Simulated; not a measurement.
# Photoemission of OH on a BN sheet in every 6 sites, part 2 of 5

Wanted: the XPS lines and the band structure of OH on a BN sheet in every 6 sites.

DFT, PBEsol, plane-wave PAW, default files, scalar-relativistic (the session's first sound run).

So far, gap on the path (eV): step 2 (the plain sheet) 4.62.

## 3. Relaxation

System of this step: B3HN3O. The cell holds 8 atoms: 1 H, 1 O, 3 B and 3 N. Cell: a = 4.351 Å, b = 4.351 Å, c = 16.604 Å, α = 90.0°, β = 90.0°, γ = 120.0°. It derives from BN. How the cell was made: modified sheet; group set above the sheet; group: OH. Vacuum lies along c.

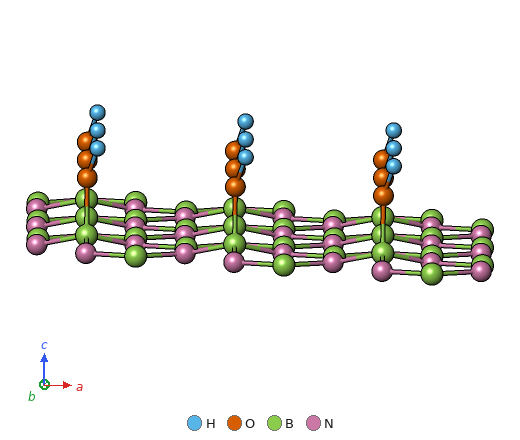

The cell of this step (hydrogen blue, oxygen orange, boron green, nitrogen pink). 3×3×1 cells are drawn. Some periodic images of atoms are drawn too.

Levels and vacuum steps follow bond lengths, so the atoms are relaxed first. A dipole correction cancels the field between unlike faces.

input.yaml reads:

```yaml
crystal:
  lattice:
    - [3.768, 2.1754558143, 0.0]
    - [-3.768, 2.1754558143, 0.0]
    - [0.0, 0.0, 16.6039613153]
  atoms:
    - { symbol: H, position: [0.406742926, 0.255337153, 0.578413858], spin: 0.3 }
    - { symbol: O, position: [0.337746782, 0.336108125, 0.529798912], spin: 0.3 }
    - { symbol: B, position: [0.333128154, 0.332627636, 0.441358232], spin: 0.3 }
    - { symbol: B, position: [0.665028716, 0.997944453, 0.423038362], spin: 0.3 }
    - { symbol: "N", position: [0.328665808, 0.000369981, 0.422749031], spin: 0.3 }
    - { symbol: "N", position: [0.9966661, 0.33291451, 0.422425952], spin: 0.3 }
    - { symbol: B, position: [0.005860654, 0.667336237, 0.422075943], spin: 0.3 }
    - { symbol: "N", position: [0.661284523, 0.670540219, 0.421586142], spin: 0.3 }
magnetization:
  spin_polarized: true
kpoints:
  mp_grid: { grid: [12, 12, 1] }
scf:
  occupations: { method: fermi_dirac, width: 0.03 }
  n_extra_bands: 8
hamiltonian:
  xc: pbesol
  pseudopotentials: { kind: paw }
output:
  forces: true
  write_potential: true
  volumetric_format: []
efield:
  axis: 3
  dipole_correction: true
relax:
  f_tol: 0.03
  max_steps: 45
```

On the command line:

```bash
> dft run input.yaml --threads 4 --pin off --max-ram 6144MiB --backend cpu --events-out ev --progress --plain --runs-dir out
```

Numbers of over 12 decimals in the logs are rounded to 6 here.

Output:

```text
Warning: the band count 24 (scf.n_extra_bands) hosts the net moment |M| = 2.4000 μB (N_el = 31) but caps the reachable moment at 2·n_bands − N_el = 17.0000 μB, below the 25 bands that the automatic rule leaves for it — a moment growing past the seed, or the majority channel's smearing tail, pins there with fewer empty majority states than that count leaves; raise or omit scf.n_extra_bands unless the cap is intended
[...]
Crystal: 8 atoms, lattice volume = 272.209 Å³
Basis set: ecut = 420 eV, 5389 PW (Γ), exchange–correlation on 60×60×240 points (8 copies of the dense FFT grid, shifted against one another)
Bands: 24, of which v1, the nominal top of the filled ones, is band 16 counted from 1 (15 counted from 0)
Symmetry: 1 space group operations
k-points: 74 of 144 (time reversal used)
[...]
Starting moments: Σ|m| = 2.4 μB on 8 of 8 sites
[...]
SCF iter   1: F=—  HF=-2180.323778 eV  |F-HF|=—  |Δ(HF+E_count)|=         —  Δρ=4.01e-2 (↑3.61e-2 ↓4.01e-2)  dr2=1.53e1  dr2_m=2.49e-1  M=0.982 μB ∫|m|=0.987 μB  β_m=0.30  ethr=3.10e-3  p=0.000 e·Å  D=1.36e-6 V/Å  ΔV_dip=-0.00 eV  dr2_dipole=5.59e-2  V_vac-E_F(+/−)=10.82/10.82 eV  ⟨swp⟩=9.1  Hψ=23288  notcnv=0
efield: sawtooth ramp at fractional position 0.9500 (placed from the atoms, in the widest stretch of the axis that holds none; the zero of the levels goes with the place), width 0.1000; the density the first Hamiltonian is built on has a dipole p = 0.000 e·Å; the dipole correction subtracts the counter field D = 1.36e-6 V/Å, which shifts the + side's vacuum level by -0.00 eV against the − side's; the planar-averaged density in the ramp window peaks in size at 1.3e-6 e/Å³
[...]
spin=Collinear: LDOS preconditioning applied to the charge; magnetization (m = ρ↑ − ρ↓) channel mixes plain (no charge-response kernel on spin).
SCF iter   2: F=—  HF=-2176.897803 eV  |F-HF|=—  |Δ(HF+E_count)|=    3.43e0  Δρ=2.41e-2 (↑2.14e-2 ↓2.41e-2)  dr2=5.61e0  dr2_m=1.23e-1  M=0.975 μB ∫|m|=0.984 μB  β_m=0.30  ethr=3.10e-3  p=0.049 e·Å  D=3.26e-2 V/Å  ΔV_dip=-0.54 eV  dr2_dipole=1.67e-2  V_vac-E_F(+/−)=8.69/9.23 eV  ⟨swp⟩=3.0  Hψ=8380  notcnv=0  defer=431  κ⁻¹=1.0e0(r=1)
[...]
SCF iter  12: F=—  HF=-2175.031503 eV  |F-HF|=—  |Δ(HF+E_count)|=   4.50e-4  Δρ=5.41e-4 (↑4.95e-4 ↓5.41e-4)  dr2=2.69e-4  dr2_m=6.26e-4  M=0.972 μB ∫|m|=1.059 μB  β_m=1.20  ethr=1.04e-7  p=0.097 e·Å  D=6.48e-2 V/Å  ΔV_dip=-1.08 eV  dr2_dipole=2.28e-5  V_vac-E_F(+/−)=4.94/6.01 eV  ⟨swp⟩=2.3  Hψ=6536  notcnv=0  defer=340
[...]
spin-set hold released at iteration 12 (site moments contracting): the magnetisation degrees of freedom join the quasi-Newton model from the next iteration; the mixer history was flushed
SCF iter  13: F=—  HF=-2175.032116 eV  |F-HF|=—  |Δ(HF+E_count)|=   6.13e-4  Δρ=2.36e-4 (↑2.31e-4 ↓2.36e-4)  dr2=4.06e-4  dr2_m=7.56e-5  M=0.982 μB ∫|m|=1.081 μB  β_m=0.37  ethr=1.04e-7  p=0.097 e·Å  D=6.46e-2 V/Å  ΔV_dip=-1.07 eV  dr2_dipole=3.80e-5  V_vac-E_F(+/−)=4.93/6.01 eV  ⟨swp⟩=3.5  Hψ=8412  notcnv=0  defer=340
density mixer auto → msr1: a metal under ldos (density of states about μ 0.83 of a free-electron gas's, 40 screened modes)
SCF iter  14: F=—  HF=-2175.032172 eV  |F-HF|=—  |Δ(HF+E_count)|=   5.60e-5  Δρ=1.88e-4 (↑1.88e-4 ↓1.72e-4)  dr2=2.23e-4  dr2_m=5.15e-5  M=0.983 μB ∫|m|=1.084 μB  β_m=0.68  ethr=1.04e-7  p=0.097 e·Å  D=6.43e-2 V/Å  ΔV_dip=-1.07 eV  dr2_dipole=2.23e-5  V_vac-E_F(+/−)=4.93/6.00 eV  ⟨swp⟩=2.3  Hψ=4986  notcnv=0  defer=340
[...]
SCF iter  17: F=-2175.032277 eV  HF=-2175.032276 eV  |F-HF|=1.18e-6  |Δ(HF+E_count)|=   1.46e-6  Δρ=5.74e-6 (↑4.32e-6 ↓5.74e-6)  dr2=2.25e-7  dr2_m=3.05e-8  M=0.988 μB ∫|m|=1.094 μB  ethr=6.82e-9  p=0.095 e·Å  D=6.34e-2 V/Å  ΔV_dip=-1.05 eV  dr2_dipole=7.95e-9  V_vac-E_F(+/−)=4.94/5.99 eV  ⟨swp⟩=10.0  Hψ=22664  notcnv=0
SCF 1 converged in 17 iterations: F = -2175.032277 eV  dr2 = 2.25e-7
[...]
relax step   1: F+E_penalty+E_count = -2175.03227674 eV  Δ(F+E_penalty+E_count) = +0.000e0 eV  max|allowed force component| = 2.729e0 eV/Å  Δτ_max = 0.0000 Å  (17 SCF iters, dr2 threshold 2.25e-5 eV, accepted)
[...]
Starting moments: Σ|m| = 2.4 μB on 8 of 8 sites; this step starts from the density that it was given
[...]
iter 1 solved again at ethr=4.01e-4 eV; its pass at ethr=3.10e-3 eV (dr2=1.24e-1 eV) is discarded
SCF iter   1: F=—  HF=-2175.379787 eV  |F-HF|=—  |Δ(HF+E_count)|=         —  Δρ=4.81e-3 (↑4.27e-3 ↓4.81e-3)  dr2=1.28e-1  dr2_m=9.29e-3  M=0.954 μB ∫|m|=1.061 μB  β_m=1.20  ethr=4.01e-4  p=0.095 e·Å  D=6.34e-2 V/Å  ΔV_dip=-1.05 eV  dr2_dipole=6.97e-3  V_vac-E_F(+/−)=5.02/6.07 eV  ⟨swp⟩=1.4  Hψ=19685  notcnv=0  defer=405
efield: sawtooth ramp at fractional position 0.9500 (handed on by an earlier solve), width 0.1000; the density the first Hamiltonian is built on has a dipole p = 0.095 e·Å; the dipole correction subtracts the counter field D = 6.34e-2 V/Å, which shifts the + side's vacuum level by -1.05 eV against the − side's; the planar-averaged density in the ramp window peaks in size at 2.3e-6 e/Å³
[...]
SCF iter   2: F=—  HF=-2175.362316 eV  |F-HF|=—  |Δ(HF+E_count)|=   1.75e-2  Δρ=2.76e-3 (↑2.66e-3 ↓2.76e-3)  dr2=6.13e-2  dr2_m=9.15e-5  M=0.960 μB ∫|m|=1.067 μB  β_m=0.40  ethr=4.01e-4  p=0.083 e·Å  D=5.53e-2 V/Å  ΔV_dip=-0.92 eV  dr2_dipole=5.73e-3  V_vac-E_F(+/−)=5.16/6.07 eV  ⟨swp⟩=2.9  Hψ=4888  notcnv=0  defer=405
[...]
SCF iter   7: F=-2175.353315 eV  HF=-2175.353311 eV  |F-HF|=3.91e-6  |Δ(HF+E_count)|=   1.18e-5  Δρ=2.15e-5 (↑2.15e-5 ↓1.96e-5)  dr2=3.10e-6  dr2_m=3.37e-7  M=0.965 μB ∫|m|=1.072 μB  ethr=6.05e-8  p=0.053 e·Å  D=3.51e-2 V/Å  ΔV_dip=-0.58 eV  dr2_dipole=2.43e-8  V_vac-E_F(+/−)=5.41/5.99 eV  ⟨swp⟩=8.7  Hψ=25321  notcnv=0
SCF 2 converged in 7 iterations: F = -2175.353315 eV  dr2 = 3.10e-6
[...]
relax step   2: F+E_penalty+E_count = -2175.35331499 eV  Δ(F+E_penalty+E_count) = -3.210e-1 eV  max|allowed force component| = 1.097e0 eV/Å  Δτ_max = 0.0862 Å  (7 SCF iters, dr2 threshold 1.00e-4 eV, accepted)
[...]
SCF iter   7: F=-2175.580844 eV  HF=-2175.580843 eV  |F-HF|=1.03e-6  |Δ(HF+E_count)|=   8.84e-7  Δρ=8.08e-6 (↑5.08e-6 ↓8.08e-6)  dr2=4.84e-7  dr2_m=5.16e-8  M=0.977 μB ∫|m|=1.092 μB  ethr=6.68e-9  p=0.003 e·Å  D=2.27e-3 V/Å  ΔV_dip=-0.04 eV  dr2_dipole=5.91e-8  V_vac-E_F(+/−)=6.04/6.07 eV  ⟨swp⟩=8.0  Hψ=24124  notcnv=0
SCF 3 converged in 7 iterations: F = -2175.580844 eV  dr2 = 4.84e-7
[...]
relax step   3: F+E_penalty+E_count = -2175.58084399 eV  Δ(F+E_penalty+E_count) = -2.275e-1 eV  max|allowed force component| = 1.056e0 eV/Å  Δτ_max = 0.1620 Å  (7 SCF iters, dr2 threshold 7.52e-5 eV, accepted)
[...]
relax step   4: F+E_penalty+E_count = -2175.60232761 eV  Δ(F+E_penalty+E_count) = -2.148e-2 eV  max|allowed force component| = 8.773e-1 eV/Å  Δτ_max = 0.0577 Å  (6 SCF iters, dr2 threshold 1.00e-4 eV, accepted)
[...]
relax step   5: F+E_penalty+E_count = -2175.65200834 eV  Δ(F+E_penalty+E_count) = -4.968e-2 eV  max|allowed force component| = 2.243e-1 eV/Å  Δτ_max = 0.1112 Å  (6 SCF iters, dr2 threshold 1.00e-4 eV, accepted)
[...]
relax step   6: F+E_penalty+E_count = -2175.66080391 eV  Δ(F+E_penalty+E_count) = -8.796e-3 eV  max|allowed force component| = 7.312e-2 eV/Å  Δτ_max = 0.0991 Å  (7 SCF iters, dr2 threshold 3.29e-6 eV, accepted)
[...]
relax step   7: F+E_penalty+E_count = -2175.66480292 eV  Δ(F+E_penalty+E_count) = -3.999e-3 eV  max|allowed force component| = 3.116e-2 eV/Å  Δτ_max = 0.1273 Å  (9 SCF iters, accepted)
[...]
relax step   8: F+E_penalty+E_count = -2175.66568214 eV  Δ(F+E_penalty+E_count) = -8.792e-4 eV  max|allowed force component| = 2.711e-2 eV/Å  Δτ_max = 0.0557 Å  (9 SCF iters, accepted)
[...]
relax step   9: F+E_penalty+E_count = -2175.66558025 eV  Δ(F+E_penalty+E_count) = +1.019e-4 eV  max|allowed force component| = 1.104e-1 eV/Å  Δτ_max = 0.0443 Å  (8 SCF iters, rejected (line search))
SCF iter   1: F=—  HF=-2175.665402 eV  |F-HF|=—  |Δ(HF+E_count)|=         —  Δρ=5.48e-4 (↑4.85e-4 ↓5.48e-4)  dr2=8.40e-4  dr2_m=1.68e-4  M=0.999 μB ∫|m|=1.120 μB  β_m=1.20  ethr=2.46e-5  p=-0.039 e·Å  D=-2.59e-2 V/Å  ΔV_dip=0.43 eV  dr2_dipole=1.29e-6  V_vac-E_F(+/−)=6.42/5.99 eV  ⟨swp⟩=3.0  Hψ=10118  notcnv=0  defer=320
[...]
SCF iter   8: F=-2175.665799 eV  HF=-2175.665799 eV  |F-HF|=1.03e-8  |Δ(HF+E_count)|=   1.11e-7  Δρ=4.80e-7 (↑3.11e-7 ↓4.80e-7)  dr2=8.92e-10  dr2_m=2.16e-10  M=0.999 μB ∫|m|=1.120 μB  ethr=2.90e-11  p=-0.039 e·Å  D=-2.56e-2 V/Å  ΔV_dip=0.43 eV  dr2_dipole=3.81e-12  V_vac-E_F(+/−)=6.42/5.99 eV  ⟨swp⟩=6.0  Hψ=19892  notcnv=0
SCF 10 converged in 8 iterations: F = -2175.665799 eV  dr2 = 8.92e-10
relax step  10: F+E_penalty+E_count = -2175.66579912 eV  Δ(F+E_penalty+E_count) = -1.170e-4 eV  max|allowed force component| = 1.705e-2 eV/Å  Δτ_max = 0.0215 Å  (8 SCF iters, accepted)
NSCF: frozen V_eff on 74 k-points
the band table was solved once a step of the walk had ended and its energy, with any forces and stress, was formed, with the checks that follow a solve (30910 applications of the Hamiltonian). They found nothing against the state; the energy, forces and stress were not computed again (output.eigenvalues in the input reference)
[...]
SCF converged after 8 iterations
Magnetization: 0.9986 μB (15.9993 up, 15.0007 down)
Absolute magnetization: 1.1199 μB (∫|ρ↑−ρ↓|, with the PAW one-centre terms)
[...]
Per-site moments (μB) at R_I (Å): [(0.000125693, 0.402354), (0.076432, 0.402354), (-0.00795611, 0.611441), (-0.00981691, 0.592616), (0.161408, 0.594655), (0.126187, 0.592616), (-0.00982548, 0.592728), (0.163140, 0.594799)]
Free energy (F): -2175.665799 eV
[...]
Internal energy: -2175.661426 eV  (E = F + TS)
E sigma→0 (E₀):  -2175.663613 eV
Entropy (-TS):   -0.004373 eV (-0.547 meV/atom)
Fermi energy:    -3.678047 eV
Dipole field:    D = -0.025630 V/Å  (p = -0.038556 e·Å, saw-weighted, corrected)
Work function:   Φ+ = 6.4204 eV   Φ− = 5.9948 eV
Levels:          The Fermi level and band energies are counted from a zero that moves with the ramp; work functions are not
[...]
--- Forces (eV/Å), atoms counted from 1 ---
  atom   1  H     -0.01563616    -0.00655056    -0.00457455
  atom   2  O      0.01704824     0.00709403    -0.00310740
  atom   3  B     -0.00361201    -0.00253262     0.00976600
  atom   4  B      0.00185344     0.00104837    -0.00710919
  atom   5  N      0.00046614    -0.00294094     0.00526490
  atom   6  N     -0.00026176    -0.00113465     0.00177468
  atom   7  B      0.00185092     0.00394261    -0.00799294
  atom   8  N     -0.00170595     0.00108480     0.00592379
  max |Σ_I F_I| component: 5.47e-5 eV/Å
--- Band table (eV; the first three rows and the last of 148) ---
  k-point 0 ↑: bands = [... 12 lower, -5.0132, -4.5111, -3.8755, -3.7692, 0.8087, 1.2902, 2.0664, 2.8079, ... 4 higher]
  k-point 1 ↑: bands = [... 12 lower, -5.0780, -4.6375, -3.9779, -3.8056, 0.8812, 1.3702, 2.1328, 2.8823, ... 4 higher]
  k-point 2 ↑: bands = [... 12 lower, -5.3258, -4.8854, -4.2472, -3.8969, 1.0814, 1.6021, 2.3298, 3.1038, ... 4 higher]
  k-point 73 ↓: bands = [... 12 lower, -6.0408, -5.1865, -4.7018, -3.4324, 2.0777, 3.4131, 3.9090, 4.3121, ... 4 higher]
--- Relaxed structure (10 steps of the walk, 9 accepted, 0 SCFs on fresh bases) ---
  F+E_penalty+E_count = -2175.66579912 eV   max|allowed force component| = 1.705e-2 eV/Å
  atoms:
    - { symbol: H, position: [0.516022, 0.320929, 0.560891] }
    - { symbol: O, position: [0.311504, 0.325639, 0.538280] }
    - { symbol: B, position: [0.317008, 0.324448, 0.449022] }
    - { symbol: B, position: [0.652453, 0.991695, 0.421772] }
    - { symbol: N, position: [0.317859, -0.012819, 0.423105] }
    - { symbol: N, position: [0.979919, 0.324408, 0.423593] }
    - { symbol: B, position: [-0.014753, 0.657224, 0.421784] }
    - { symbol: N, position: [0.655112, 0.661655, 0.423000] }
```

It took 4.7 min on 4 threads of Arm Neoverse V1, shared host; peak memory 1.1 GiB.

Step by step:

```
step  energy less that of the first step (eV)  largest force component (eV/Å)
   1                                   0.0000                          2.7286
   2                                  -0.3210                          1.0970
   3                                  -0.5486                          1.0563
   4                                  -0.5701                          0.8773
   5                                  -0.6197                          0.2243
   6                                  -0.6285                          0.0731
   7                                  -0.6325                          0.0312
   8                                  -0.6334                          0.0271
   9                                  -0.6333                          0.1104
  10                                  -0.6335                          0.0170
```

Relaxation step 9 was tried and not accepted.

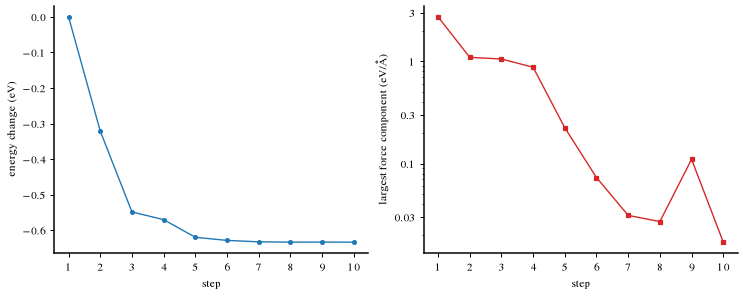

Energy and largest force along the relaxation.

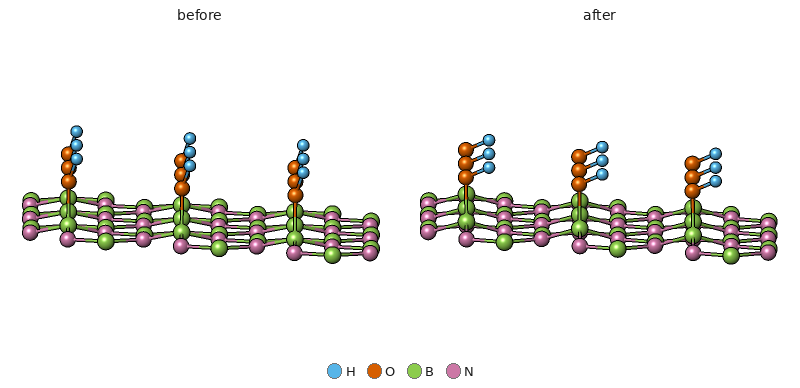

Before and after, at one scale.

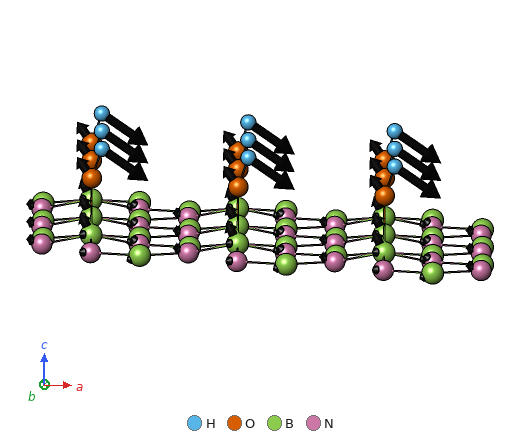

Displacements in the relaxation, exaggerated; the longest in the cell stands for 0.51 Å. 3×3×1 cells are drawn. Some periodic images of atoms are drawn too.

The atoms that moved most (Å):

```
atom      dx      dy      dz  length
  H1   0.165   0.380  -0.291   0.506
  O2  -0.059  -0.080   0.141   0.172
  B3  -0.030  -0.053   0.127   0.141
  B7  -0.040  -0.067  -0.005   0.078
  N6  -0.031  -0.055   0.019   0.066
  N5   0.009  -0.052   0.006   0.053
  B4  -0.024  -0.041  -0.021   0.052
  N8   0.010  -0.033   0.023   0.042
```

Numbers from this step:

* free energy: -2175.6658 eV
* energy at zero smearing: -2175.6636 eV
* smearing term TS: 0.004373 eV
* Fermi energy: -3.678 eV
* magnetization: 0.9986 μB
* absolute magnetization: 1.120 μB
* site moments: 1.26e-4, 0.07643, -0.007956, -0.009817, 0.1614, 0.1262, -0.009825, 0.1631 μB
* symmetry operations: 1
* work function, upper face: 6.420 eV
* work function, lower face: 5.995 eV

The relaxation ends 79 meV an atom lower, with a largest force component of 0.017 eV/Å.

[end of part 2 of 5]

[Logs are printed without paths, hosts, clocks, repeated set-up lines and the standing remarks that a program may print on its own settings, such as how far it seeks lower states.]

[Hosts, paths, dates, database ids (printed as entryN), source tags and the programs' standing remarks are cut or masked in the printed files.]

[Maps of the electrostatic potential energy from the program leave out the sawtooth potential of an applied field or a dipole correction, so their vacuum need not be flat; work functions include it.]
